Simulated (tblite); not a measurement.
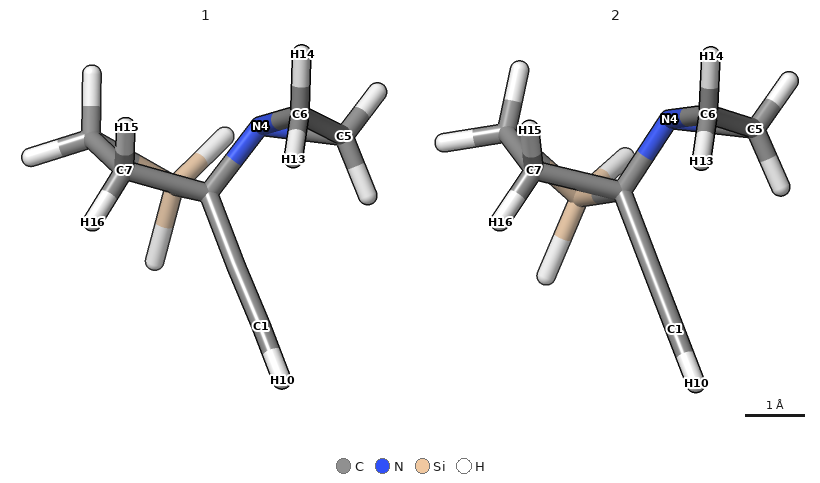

Two geometries of C$_{7}$H$_{11}$NSi, drawn at one scale. One is the start of a relaxation, the other its converged end. The picture is a stick view, seen at a tilt.

All numbers below come from tblite, GFN2-xTB geometry optimisation, gas phase. 

Which of the two is the end point?

Answer. Structure 1 is the relaxed one. After 89 geometry steps the energy has fallen by 0.348 eV. The largest move after the best rigid fit is that of an H atom, 0.50 Å. Largest moves by element: H 0.50 Å, Si 0.22 Å, C 0.16 Å, N 0.13 Å. Near-neighbour distances that change, for instance: C–C 1.600 → 1.548 Å, C–N 1.475 → 1.435 Å, C–C 1.520 → 1.480 Å, H–Si 1.495 → 1.457 Å. Bond angles that change, for instance: N–C–Si 113.7° → 104.3°, C–C–Si 113.0° → 121.5°, C–Si–H 114.5° → 119.1°. The run took 1.3 s on 1 thread of Arm Neoverse N1, with other jobs on the host.
